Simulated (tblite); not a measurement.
# Geometry relaxation, with input and output: C2F3

The run: geometry relaxation of C2F3, multiplicity 2, SMILES F[C]=C(F)F. Method and program: GFN2-xTB geometry optimisation, gas phase (tblite 0.8.0).

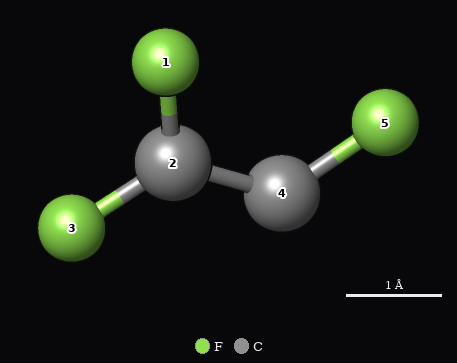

Fig. 1: The starting structure (ball-and-stick view, seen at a tilt; atoms are numbered from 1 in the order of the input). Bond lengths as drawn: C–C 1.34 Å and C–F 1.27 to 1.33 Å.

The input:
```
{"job": {"kind": "relax", "xc": "GFN2-xTB", "basis": "xTB"}, "charge": 0, "multiplicity": 2}
F      0.194000     2.378000    -0.969500
C     -0.326500     1.262100    -0.572800
F     -1.594300     1.206600    -0.641300
C      0.448800     0.278100    -0.106300
F      1.765200     0.421000    -0.024300
```

The first line tells a small driver script what to run in tblite; the rest is the geometry in Å.

Machine: 1 CPU thread, shared host.

Launch command:
```bash
OMP_NUM_THREADS=1 python <driver script> task.json out
```

Log:
```
step      E/eV     max force
  0    -498.62191    3.734
  1    -498.68301    3.369
  2    -498.74775    0.766
  3    -498.75619    0.415
  4    -498.76657    0.390
  5    -498.78569    0.549
  6    -498.79453    0.459
  7    -498.80410    0.334
  8    -498.81094    0.341
  9    -498.81635    0.278
 10    -498.81817    0.125
 11    -498.81872    0.057
 12    -498.81893    0.049
 13    -498.81904    0.045
 14    -498.81909    0.019
 15    -498.81911    0.011
 16    -498.81912    0.008
```

Trajectory as extended XYZ (Å, eV, eV/Å), 17 frames, from step=0 to step=16:
```
5
Properties=species:S:1:pos:R:3:forces:R:3 step=0 energy=-498.62191
F     0.1940    2.3780   -0.9695    0.3740   1.7820  -0.6890
C    -0.3265    1.2621   -0.5728    2.1830  -2.7150   1.3430
F    -1.5943    1.2066   -0.6413   -2.1930   0.1070  -0.2720
C     0.4488    0.2781   -0.1063   -0.0470   1.2650  -0.4710
F     1.7652    0.4210   -0.0243   -0.3170  -0.4400   0.0890
5
Properties=species:S:1:pos:R:3:forces:R:3 step=1 energy=-498.68301
F     0.1994    2.4034   -0.9794   -0.2820   0.0310  -0.0500
C    -0.2953    1.2233   -0.5536   -2.4570   2.0920  -0.9680
F    -1.6257    1.2082   -0.6452    0.7120  -0.0030  -0.0090
C     0.4481    0.2962   -0.1130    2.2520  -1.5920   0.8920
F     1.7607    0.4147   -0.0230   -0.2250  -0.5290   0.1350
5
Properties=species:S:1:pos:R:3:forces:R:3 step=2 energy=-498.74775
F     0.1978    2.4075   -0.9813   -0.2900   0.0610  -0.0610
C    -0.3119    1.2356   -0.5591   -0.0870  -0.0460   0.0890
F    -1.6242    1.2084   -0.6458    0.1370   0.0070  -0.0500
C     0.4674    0.2852   -0.1063   -0.3990   0.3620  -0.1500
F     1.7581    0.4092   -0.0216    0.6400  -0.3850   0.1720
5
Properties=species:S:1:pos:R:3:forces:R:3 step=3 energy=-498.75619
F     0.1936    2.4081   -0.9820   -0.2730   0.1070  -0.0770
C    -0.3154    1.2371   -0.5589    0.1320  -0.0030   0.0820
F    -1.6215    1.2085   -0.6465   -0.0990   0.0030  -0.0610
C     0.4640    0.2885   -0.1075    0.1380   0.2770  -0.0640
F     1.7665    0.4037   -0.0192    0.1020  -0.3840   0.1200
5
Properties=species:S:1:pos:R:3:forces:R:3 step=4 energy=-498.76657
F     0.1842    2.4119   -0.9847   -0.2420   0.1490  -0.0880
C    -0.3169    1.2391   -0.5573    0.1660   0.1110   0.0210
F    -1.6218    1.2086   -0.6485   -0.1260  -0.0340  -0.0360
C     0.4666    0.2961   -0.1092    0.3750   0.1030   0.0230
F     1.7750    0.3901   -0.0145   -0.1730  -0.3280   0.0800
5
Properties=species:S:1:pos:R:3:forces:R:3 step=5 energy=-498.78569
F     0.1554    2.4262   -0.9941   -0.1550   0.2100  -0.0950
C    -0.3177    1.2468   -0.5531    0.1980   0.2470  -0.0870
F    -1.6245    1.2077   -0.6539   -0.0050  -0.1410   0.0530
C     0.4800    0.3162   -0.1124    0.4900  -0.1670   0.1260
F     1.7939    0.3489   -0.0007   -0.5280  -0.1490   0.0030
5
Properties=species:S:1:pos:R:3:forces:R:3 step=6 energy=-498.79453
F     0.1376    2.4375   -1.0006   -0.1010   0.2010  -0.0800
C    -0.3150    1.2529   -0.5515    0.1970   0.2130  -0.1070
F    -1.6248    1.2049   -0.6558    0.1140  -0.1870   0.1020
C     0.4898    0.3261   -0.1133    0.2460  -0.1650   0.0940
F     1.7995    0.3245    0.0071   -0.4550  -0.0630  -0.0090
5
Properties=species:S:1:pos:R:3:forces:R:3 step=7 energy=-498.80410
F     0.1154    2.4542   -1.0096   -0.0270   0.1580  -0.0500
C    -0.3077    1.2622   -0.5511    0.1430   0.1200  -0.1060
F    -1.6214    1.1977   -0.6557    0.2230  -0.2060   0.1400
C     0.5004    0.3360   -0.1138   -0.1620  -0.0690   0.0080
F     1.8005    0.2958    0.0161   -0.1780  -0.0030   0.0080
5
Properties=species:S:1:pos:R:3:forces:R:3 step=8 energy=-498.81094
F     0.0974    2.4700   -1.0175    0.0340   0.1070  -0.0200
C    -0.2989    1.2719   -0.5529    0.0590   0.0460  -0.0990
F    -1.6144    1.1880   -0.6528    0.2230  -0.1790   0.1400
C     0.5050    0.3429   -0.1143   -0.3370   0.0140  -0.0470
F     1.7980    0.2731    0.0234    0.0220   0.0120   0.0270
5
Properties=species:S:1:pos:R:3:forces:R:3 step=9 energy=-498.81635
F     0.0820    2.4864   -1.0249    0.0770   0.0440   0.0090
C    -0.2894    1.2825   -0.5571   -0.0260  -0.0060  -0.0850
F    -1.6041    1.1755   -0.6473    0.1170  -0.1090   0.1020
C     0.5049    0.3486   -0.1152   -0.2650   0.0590  -0.0620
F     1.7937    0.2529    0.0303    0.0960   0.0110   0.0350
5
Properties=species:S:1:pos:R:3:forces:R:3 step=10 energy=-498.81817
F     0.0799    2.4920   -1.0267    0.0710   0.0200   0.0140
C    -0.2859    1.2865   -0.5608   -0.0370  -0.0190  -0.0610
F    -1.5986    1.1690   -0.6430    0.0010  -0.0500   0.0580
C     0.5013    0.3496   -0.1159   -0.1070   0.0480  -0.0420
F     1.7904    0.2489    0.0322    0.0710   0.0000   0.0320
5
Properties=species:S:1:pos:R:3:forces:R:3 step=11 energy=-498.81872
F     0.0835    2.4920   -1.0259    0.0440   0.0100   0.0110
C    -0.2862    1.2864   -0.5631   -0.0220  -0.0130  -0.0440
F    -1.5978    1.1671   -0.6407   -0.0460  -0.0170   0.0300
C     0.4985    0.3488   -0.1164    0.0020   0.0270  -0.0210
F     1.7892    0.2516    0.0320    0.0220  -0.0070   0.0240
5
Properties=species:S:1:pos:R:3:forces:R:3 step=12 energy=-498.81893
F     0.0867    2.4912   -1.0249    0.0170   0.0000   0.0090
C    -0.2872    1.2856   -0.5647   -0.0090  -0.0050  -0.0310
F    -1.5987    1.1667   -0.6395   -0.0400  -0.0010   0.0160
C     0.4974    0.3484   -0.1169    0.0460   0.0130  -0.0090
F     1.7891    0.2540    0.0318   -0.0140  -0.0080   0.0150
5
Properties=species:S:1:pos:R:3:forces:R:3 step=13 energy=-498.81904
F     0.0882    2.4910   -1.0244   -0.0020  -0.0060   0.0070
C    -0.2879    1.2851   -0.5660    0.0000  -0.0020  -0.0200
F    -1.5999    1.1664   -0.6386   -0.0180   0.0070   0.0080
C     0.4975    0.3488   -0.1174    0.0440   0.0060  -0.0040
F     1.7893    0.2545    0.0323   -0.0240  -0.0050   0.0090
5
Properties=species:S:1:pos:R:3:forces:R:3 step=14 energy=-498.81909
F     0.0882    2.4915   -1.0243   -0.0110  -0.0070   0.0040
C    -0.2881    1.2850   -0.5671    0.0040  -0.0030  -0.0110
F    -1.6005    1.1661   -0.6379    0.0020   0.0100   0.0040
C     0.4982    0.3498   -0.1180    0.0190   0.0010  -0.0030
F     1.7894    0.2535    0.0331   -0.0150  -0.0010   0.0050
5
Properties=species:S:1:pos:R:3:forces:R:3 step=15 energy=-498.81911
F     0.0873    2.4920   -1.0245   -0.0090  -0.0030   0.0020
C    -0.2879    1.2852   -0.5677    0.0040  -0.0050  -0.0060
F    -1.6005    1.1659   -0.6376    0.0070   0.0080   0.0030
C     0.4989    0.3506   -0.1183    0.0010  -0.0030  -0.0020
F     1.7894    0.2522    0.0338   -0.0020   0.0020   0.0040
5
Properties=species:S:1:pos:R:3:forces:R:3 step=16 energy=-498.81912
F     0.0867    2.4923   -1.0246   -0.0050   0.0010   0.0000
C    -0.2876    1.2852   -0.5680    0.0030  -0.0050  -0.0040
F    -1.6004    1.1659   -0.6374    0.0050   0.0060   0.0020
C     0.4992    0.3508   -0.1184   -0.0050  -0.0040  -0.0020
F     1.7894    0.2516    0.0342    0.0040   0.0020   0.0030
```

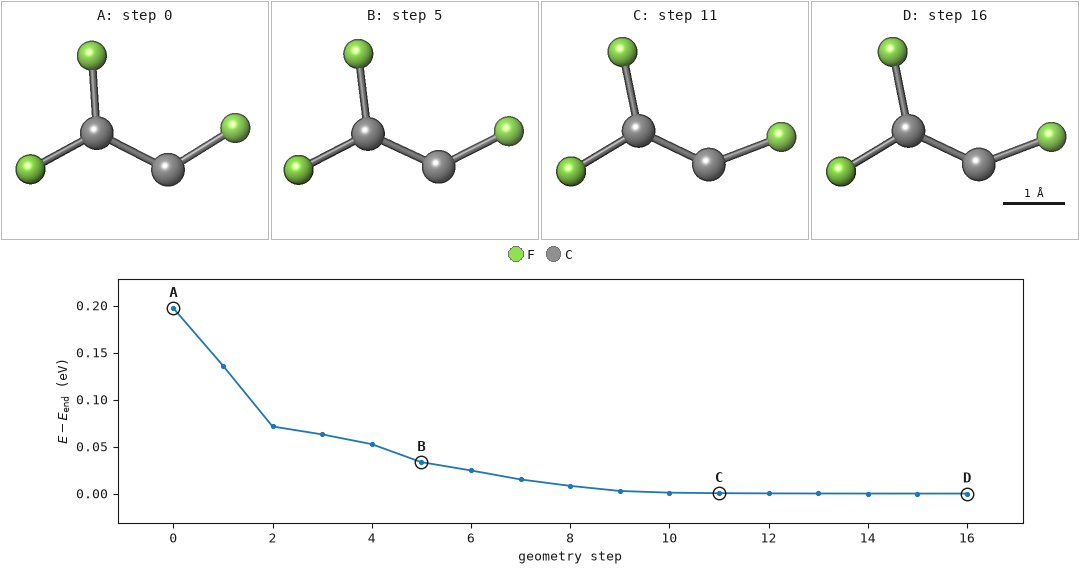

Fig. 2: Frames of the relaxation (ball-and-stick view, seen on its broad side) above the curves, on which the letters mark them (steps are counted from 0).

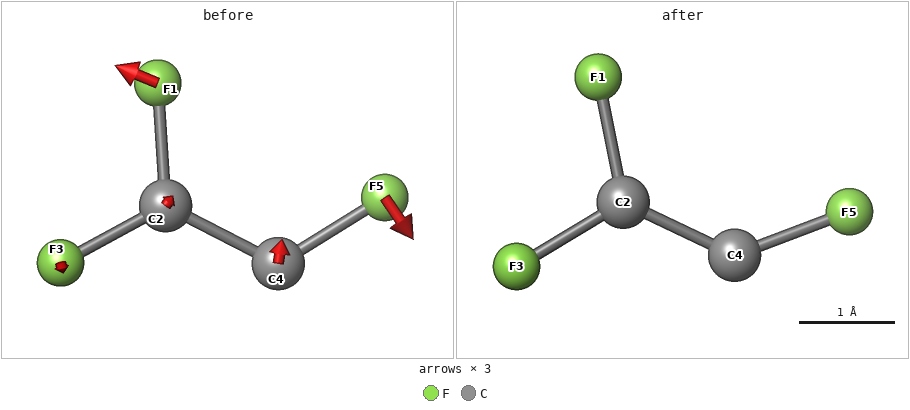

Fig. 3: Before (left) and after (right) the relaxation, at one scale (ball-and-stick view, seen on its broad side). The red arrows give the displacements, magnified 3 times. The largest move after the best rigid fit is that of F5, 0.18 Å. Largest moves by element: F 0.18 Å, C 0.09 Å. Among the contacts that change: F1–C2 1.294 → 1.344 Å, C2–F3 1.271 → 1.320 Å, C2–C4 1.337 → 1.302 Å, C4–F5 1.327 → 1.303 Å. Among the angles that change: C2–C4–F5 121.2° → 133.9°, F1–C2–C4 120.6° → 126.4°, F1–C2–F3 115.0° → 109.9°. Over 16 geometry steps the energy falls by 0.197 eV. The largest force component goes from 2.7 to 0.006 eV/Å. (Atoms are counted from 1 in the order of the input.)

Summary:

| quantity | value |
| --- | --- |
| outcome | converged |
| total energy | −498.8191 eV |
| peak memory | 0.43 GiB |

Run time: the GFN2-xTB geometry optimisation behind this (5 atoms in its input) took 0.05 s on one thread of Arm Neoverse V1. The machine was shared with other jobs.
